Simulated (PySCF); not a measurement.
**Excited-state calculation, with input and output: C₃H₉FSi₂**

The run: excited-state calculation of C₃H₉FSi₂. Method and program: TDDFT PBE0/def2-SVPD, vertical, gas phase, core orbitals frozen in the response (PySCF 2.14.0).

The geometry comes from this level: GFN2-xTB.

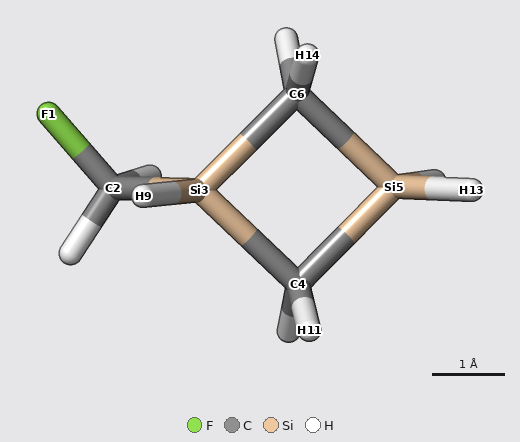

**Figure 1.** The structure (stick view, seen at a tilt; atoms are numbered from 1 in the order of the input).

### Summary

```csv
quantity,value
outcome,converged
total energy,−797.741248 hartree
HOMO,−7.83 eV
LUMO,−0.21 eV
dipole moment,1.68 D
mean polarisability,87.66 a.u.
lowest singlet excitation,6.25 eV
hardware,"1 CPU thread, shared host"
wall time,37 s
peak memory,0.82 GiB
```

### The input
```
{"job": {"kind": "uv", "xc": "PBE0", "basis": "def2-SVPD", "nstates": 6, "ntriplets": 2}, "charge": 0, "multiplicity": 1}
F      2.758176     1.403115     0.602273
C      2.159532     0.231200     0.180540
Si     0.439571     0.599420    -0.581621
C     -0.486102    -1.027807    -0.998013
Si    -1.777315    -0.727703     0.392779
C     -0.908994     0.953279     0.733496
H      2.848609    -0.219593    -0.536944
H      2.099911    -0.416344     1.058522
H      0.612661     1.579025    -1.658003
H      0.096618    -1.939761    -0.899946
H     -0.913739    -1.041986    -1.996026
H     -1.692325    -1.685980     1.497209
H     -3.162652    -0.612838    -0.066713
H     -1.527232     1.815923     0.501271
H     -0.551133     1.098039     1.749265
```

The first line tells a small driver script what to run in PySCF; the rest is the geometry in Å.

Launched with:
```bash
OMP_NUM_THREADS=1 python <driver script> task.json out
```

### Output
```
coarse grid: 13176 points
cycle   1  E = -797.5635419060  dE =  3.419e-01  |g| = 5.749e-01  |ddm| = 4.619e+00
cycle   2  E = -797.5037550900  dE =  5.979e-02  |g| = 7.704e-01  |ddm| = 1.400e+00
cycle   3  E = -797.6388754603  dE = -1.351e-01  |g| = 5.910e-02  |ddm| = 7.746e-01
cycle   4  E = -797.6394427833  dE = -5.673e-04  |g| = 2.808e-02  |ddm| = 9.108e-02
cycle   5  E = -797.6396133607  dE = -1.706e-04  |g| = 6.419e-03  |ddm| = 3.334e-02
cycle   6  E = -797.6396225184  dE = -9.158e-06  |g| = 2.210e-03  |ddm| = 1.026e-02
final grid: 117432 points
cycle   7  E = -797.7412287029  dE = -1.966e-05  |g| = 8.914e-03  |ddm| = 6.229e-02
cycle   8  E = -797.7412105197  dE =  1.818e-05  |g| = 1.269e-02  |ddm| = 2.086e-02
cycle   9  E = -797.7412477825  dE = -3.726e-05  |g| = 7.136e-04  |ddm| = 1.211e-02
cycle  10  E = -797.7412478796  dE = -9.708e-08  |g| = 1.858e-04  |ddm| = 8.092e-04
cycle  11  E = -797.7412478861  dE = -6.460e-09  |g| = 5.552e-05  |ddm| = 2.681e-04
cycle  12  E = -797.7412478868  dE = -7.744e-10  |g| = 1.986e-05  |ddm| = 9.169e-05
```

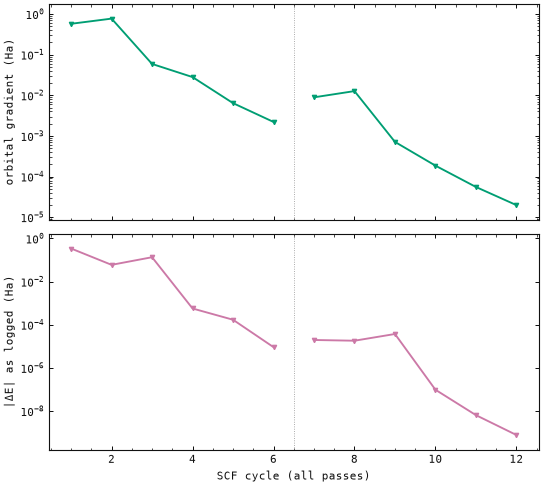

**Figure 2.** Convergence of the self-consistent field: orbital gradient and size of the energy change against the SCF cycle. The dotted line marks the change from a coarse to the final integration grid. The first 6 cycles use a coarse grid, the final grid takes over at cycle 7, and the field converges after 12 cycles in all.

```
converged SCF energy = -797.7412478868

Static polarisability (au): isotropic 87.663, principal 77.513 81.071 104.405

Singlet excitations
state   eV       nm        f      main configurations
  1   6.2550    198.2   0.00019   H->L 0.98
  2   7.0261    176.5   0.00179   H-1->L 0.97
  3   7.0826    175.1   0.00174   H->L+1 0.53, H->L+2 0.35
  4   7.1545    173.3   0.00148   H->L+2 0.57, H->L+1 0.37
  5   7.2169    171.8   0.02241   H-3->L 0.55, H-2->L 0.31
  6   7.3625    168.4   0.22047   H-2->L 0.61, H-3->L 0.29

Triplet excitations (Tamm-Dancoff, eV): 6.0011 6.4985
```

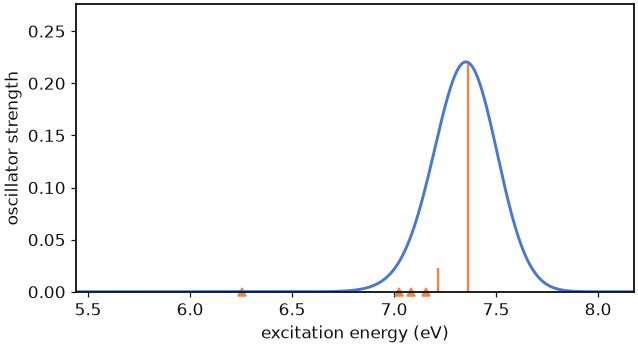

**Figure 3.** Computed excitations as sticks (degenerate states added up, dark ones marked on the axis), with a Gaussian envelope of 0.35 eV full width at half maximum, scaled to the tallest. Of the 6 states the lowest lies at 6.25 eV (f = 0.000); the strongest line is at 7.36 eV, or 168 nm (f = 0.220).

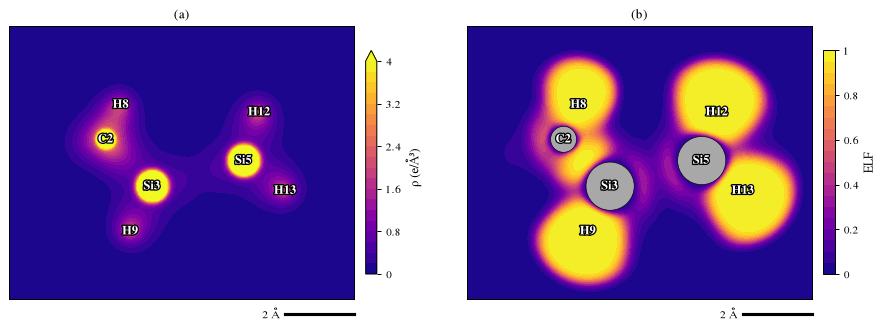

**Figure 4.** (a) electron density; (b) ELF on the plane of atoms C2, Si3 and H9. Grey discs, where drawn, cover atomic cores. C–H (1.09 Å): ρ at the midpoint is about 2 e/Å³; the ELF climbs to about 1 towards the hydrogen, as it does in any bond to H (a covalent bond by its length). Si–H (1.46 Å): ρ at the midpoint is about 0.78 e/Å³; the ELF climbs to about 1 towards the hydrogen.

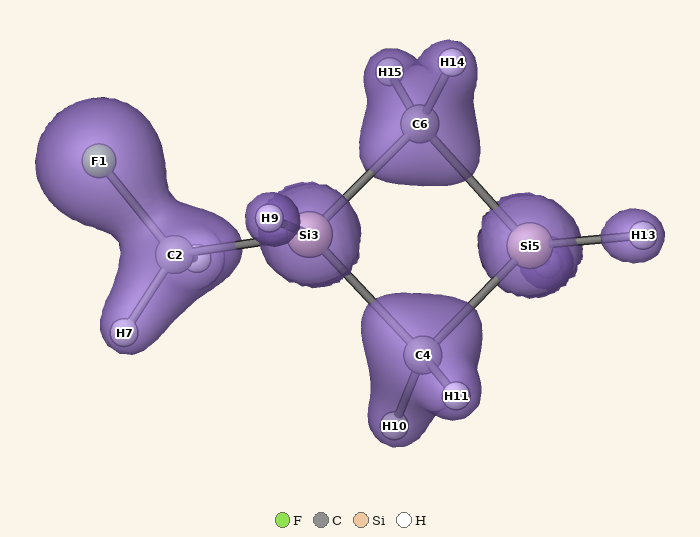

**Figure 5.** Isosurface of the total electron density at 1 e/Å³ (purple), seen face on. At this value the surface falls into eight separate pieces. It is pinched off along the C–Si (1.92 Å) and Si–H (1.46 Å) contacts. On the grid the lowest density along these lines, outside the cores, is 1.6 e/Å³ (C–F, 1.38 Å), 0.73 e/Å³ (C–Si, 1.92 Å), 1.8 e/Å³ (C–H, 1.09 Å) and 0.78 e/Å³ (Si–H, 1.46 Å).

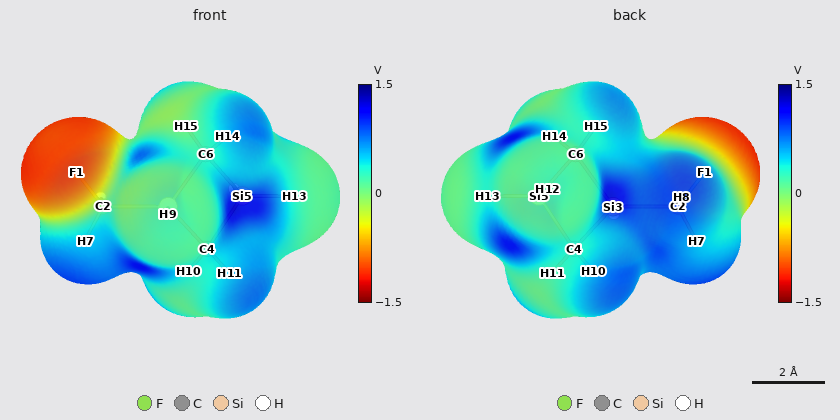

**Figure 6.** The molecular electrostatic potential painted on the density surface at 0.002 e/bohr³, seen at a tilt and from behind; red is negative and blue positive.

Hardware: one thread of Arm Neoverse V1. The machine was shared with other jobs.
